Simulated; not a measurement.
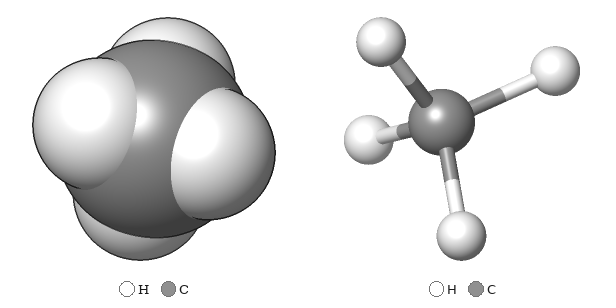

Two views of one molecule.

Computed geometry: PBE0-D4/def2-TZVP optimisation.

Description:

The molecule is CH₄. This geometry has Td symmetry. Coordination: 1 C tetrahedral.

The parts below concern this one geometry. Atoms keep their numbers from picture to picture.

## Geometry

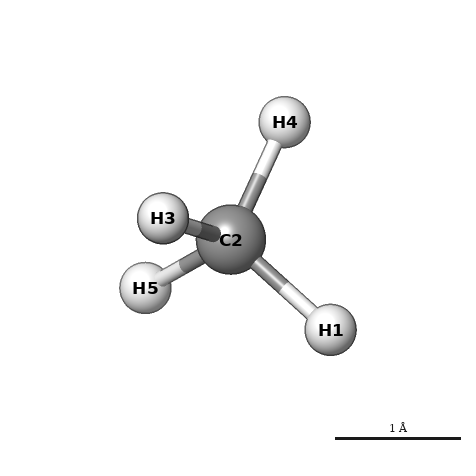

The atoms are numbered.

List the bonds and their lengths.

| bond | length (Å) |
| --- | --- |
| H1–C2 | 1.090 |
| C2–H3 | 1.090 |
| C2–H4 | 1.090 |
| C2–H5 | 1.090 |

## Electronic properties

Level of theory: RKS PBE0-D4/def2-TZVPP.

Give the HOMO energy (Kohn–Sham orbital) at this level.

Answer. −10.98 eV.

Give the HOMO–LUMO gap at this level.

Answer. 12.68 eV.

## Thermal motion

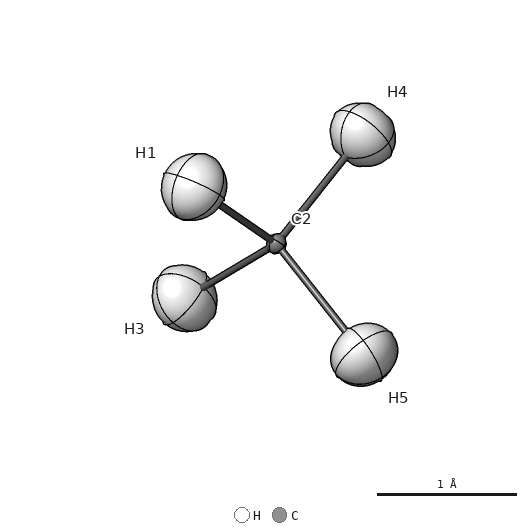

Displacement ellipsoids at the 50 % level, enlarged 2 times, from the internal vibrations of the free molecule (harmonic, no overall translation or rotation; no half-axis is drawn under 0.075 Å). Vibrations computed with RKS PBE0-D4/def2-TZVP. Temperature: 100 K.

List U_eq and the three principal root-mean-square amplitudes for each kind of atom.

```csv
atom,U_eq (Å²),rms amplitudes (Å)
"H1, H3, H4, H5",0.0061,"0.071, 0.081, 0.081"
C2,0.00021,"0.014, 0.014, 0.014"
```

## Vibrations

Harmonic vibrations computed with RKS PBE0-D4/def2-TZVP at a stationary point of the same level.

List the wavenumbers.

Answer. 9 modes: 1326, 1326, 1326, 1551, 1551, 3047, 3168, 3168, 3168 cm⁻¹.

Wall times with 5 atoms in the input: PBE0-D4/def2-TZVPP, 0.2 s; PBE0-D4/def2-TZVP relaxation, 0.6 s; PBE0-D4/def2-TZVP vibrational analysis, 1.9 s. They ran on 4 threads of Arm Neoverse V2. Launch command: `dft run in.yaml --threads 4 --pin off --events-out ev --progress --plain --max-ram 9574MiB`. The times give a sense of scale, and aren't a controlled comparison. The hosts were shared with other jobs. The program was a development build.
